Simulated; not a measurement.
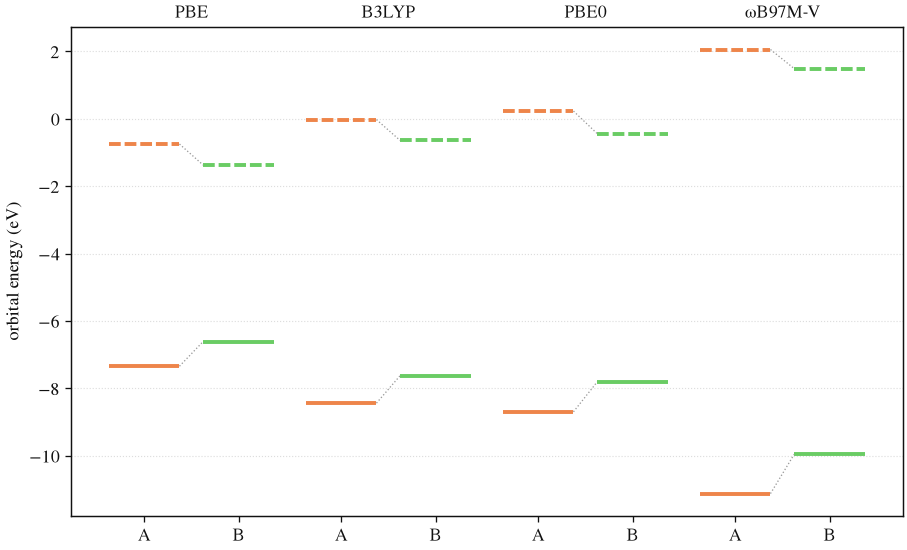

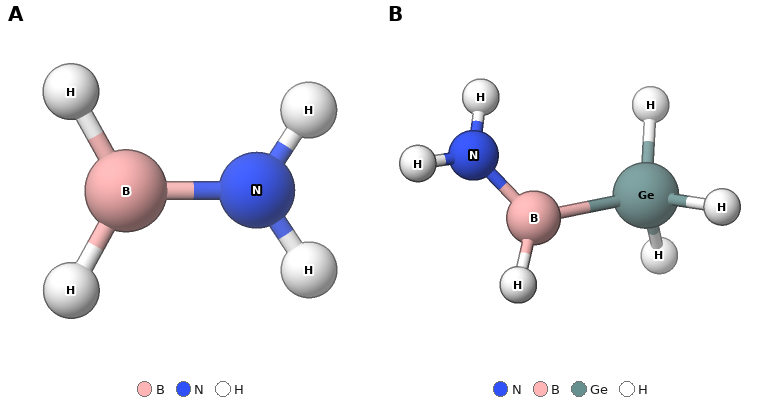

One change: A, BNH₄ (SMILES BN), becomes B, BGeNH₆ (SMILES N[BH][GeH3]). H on B is replaced by GeH₃. HOMO (solid) and LUMO (dashed) computed in def2-TZVPP at PBE0-D4/def2-TZVP geometries, both minima by their frequencies, gas phase. Empty levels above zero depend strongly on the basis.

What does the change do to HOMO and LUMO?

Answer. PBE: the HOMO rises by 0.73 eV, the LUMO falls by 0.62 eV, and the separation goes from 6.59 to 5.24 eV. B3LYP: the HOMO rises by 0.81 eV, the LUMO falls by 0.62 eV, and the separation goes from 8.41 to 6.98 eV. PBE0: the HOMO rises by 0.89 eV, the LUMO falls by 0.67 eV, and the separation goes from 8.92 to 7.37 eV. ωB97M-V: the HOMO rises by 1.16 eV, the LUMO falls by 0.56 eV, and the separation goes from 13.18 to 11.45 eV.

Do the functionals agree on the effect?

Answer. They agree on the direction for both levels; the HOMO shift lies between 0.73 and 1.16 eV and the LUMO shift between −0.67 and −0.56 eV, while the separations themselves differ by up to 6.6 eV between functionals.
